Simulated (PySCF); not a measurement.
**SiH4SO3 (SMILES O[Si](O)(O)S) at CAM-B3LYP/pc-0**

What is the vertical singlet–triplet gap of SiH4SO3 at CAM-B3LYP/pc-0? The job is set up through a Python script.

Program for the calculation: PySCF 2.14.0.

### 1 The structure to begin with

The species is SiH4SO3 (9 atoms), meant as a singlet with charge 0. As SMILES, `O[Si](O)(O)S`. The shape is that of a PBE0-D4/def2-TZVP optimisation. This is one conformer, not always the lowest.

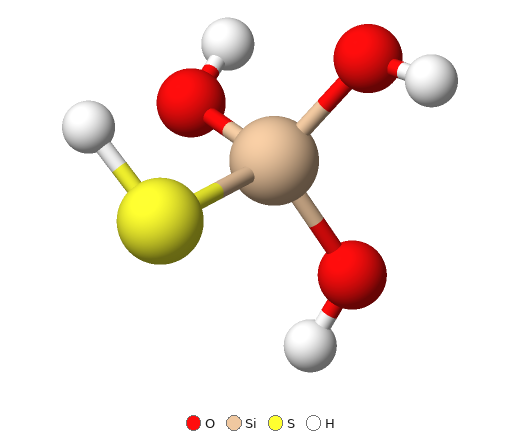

Viewed from a chosen angle; oxygen red, silicon light orange, sulfur yellow, hydrogen white.

### 2 The energy at CAM-B3LYP/pc-0

calc.py reads:

```python
from pyscf import gto, dft

mol = gto.Mole()
mol.atom = [
    ('O', (-1.134900, 1.001300, -0.500000)),
    ('Si', (-0.027400, -0.095500, -0.026200)),
    ('O', (0.925800, -0.360400, -1.322200)),
    ('O', (-0.619400, -1.552500, 0.417400)),
    ('S', (0.939000, 0.696200, 1.691100)),
    ('H', (-1.375400, 0.981600, -1.428900)),
    ('H', (1.559500, -1.077100, -1.264900)),
    ('H', (-1.151300, -1.586800, 1.214200)),
    ('H', (0.972600, 1.946800, 1.202400)),
]
mol.max_memory = 1860
mol.verbose = 3
mol.spin = 0
mol.basis = 'pc-0'
mol.build()

mf = dft.RKS(mol, xc='cam-b3lyp')
mf.grids.level = 4
mf.conv_tol = 1e-10
mf.kernel()
if not mf.converged:
    mf = mf.newton().run(mf.mo_coeff, mf.mo_occ)

energy = mf.e_tot
print('E(%s) = %.9f' % ('CAM-B3LYP', energy))
```

Run with:

```sh
$ OMP_NUM_THREADS=1 python calc.py
```

What it wrote:

```text
converged SCF energy = -914.782620368243
E(CAM-B3LYP) = -914.782620368
```

Run time: 14 s. Hardware: 1 thread of Arm Neoverse V1, shared host; peak memory 0.34 GiB.

### 3 The triplet at the same level

geometry.xyz reads:

```xyz
9
H4O3SSi
O     -1.134900     1.001300    -0.500000
Si    -0.027400    -0.095500    -0.026200
O      0.925800    -0.360400    -1.322200
O     -0.619400    -1.552500     0.417400
S      0.939000     0.696200     1.691100
H     -1.375400     0.981600    -1.428900
H      1.559500    -1.077100    -1.264900
H     -1.151300    -1.586800     1.214200
H      0.972600     1.946800     1.202400
```

run.py reads:

```python
from pyscf import gto, dft

system = gto.Mole()
system.atom = 'geometry.xyz'
system.spin = 2
system.basis = 'pc-0'
system.max_memory = 1860
system.verbose = 3
system.build()

mf = dft.UKS(system, xc='cam-b3lyp')
mf.conv_tol = 1e-10
mf.grids.level = 4
mf.kernel()
if not mf.converged:
    mf = mf.newton().run(mf.mo_coeff, mf.mo_occ)

energy = mf.e_tot
print(f'total energy: {energy:.8f} hartree')
```

Run with:

```sh
$ OMP_NUM_THREADS=1 python run.py
```

What it wrote:

```text
WARN: HOMO -0.0101017857677021 >= LUMO -0.343183845133513

WARN: HOMO -0.0756095820241695 >= LUMO -0.177123454953311

WARN: HOMO -0.0465014276418998 >= LUMO -0.205727095642672

WARN: HOMO -0.0728077960472433 >= LUMO -0.235745600312768

WARN: HOMO -0.0860702271247362 >= LUMO -0.197277223305676

WARN: HOMO -0.0868084135812239 >= LUMO -0.187405602439327

WARN: HOMO -0.0886785468798763 >= LUMO -0.181655517467576

WARN: HOMO -0.0897939576581877 >= LUMO -0.18012590214542

WARN: HOMO -0.0895495590234674 >= LUMO -0.178740456712092

WARN: HOMO -0.090093724799118 >= LUMO -0.177795292334537

WARN: HOMO -0.089146427258612 >= LUMO -0.177377641497216

WARN: HOMO -0.0885676969252813 >= LUMO -0.177146132223626

WARN: HOMO -0.088526351895311 >= LUMO -0.177244587471606

WARN: HOMO -0.0884314962512747 >= LUMO -0.177135747585055

WARN: HOMO -0.0883758761920603 >= LUMO -0.177133400380114

WARN: HOMO -0.0883744204398766 >= LUMO -0.177132253022407

WARN: HOMO -0.0883789841758897 >= LUMO -0.177132244650196

WARN: HOMO -0.0883768053413689 >= LUMO -0.177132498134796

WARN: HOMO -0.0883766418078551 >= LUMO -0.177133558029865

WARN: HOMO -0.0883765693493501 >= LUMO -0.177133401769964

WARN: HOMO -0.0883766342224135 >= LUMO -0.177133402029582

converged SCF energy = -914.534216040228  <S^2> = 2.0016707  2S+1 = 3.0011136
total energy: -914.53421604 hartree
```

Run time: 39 s. Hardware: 1 thread of Arm Neoverse V1, shared host; peak memory 0.36 GiB.

### 4 Summary of results

At CAM-B3LYP/pc-0:

```
                                        quantity          value
                           singlet: total energy  -914.78262 Eh
                          singlet: dipole moment         1.30 D
                            singlet: HOMO energy       -8.98 eV
                            singlet: LUMO energy        1.99 eV
                          singlet: HOMO–LUMO gap       10.98 eV
                           triplet: total energy  -914.53422 Eh
                          triplet: dipole moment         3.12 D
     triplet: HOMO energy (highest over α and β)       -2.40 eV
                                   triplet: ⟨S²⟩          2.002
vertical energy of the triplet above the singlet       6.759 eV
```

At this shape the triplet lies 6.76 eV (652 kJ/mol) above the singlet. Mulliken charges (singlet) run from -0.70 on O1 to +1.21 on Si2; they depend strongly on the basis.
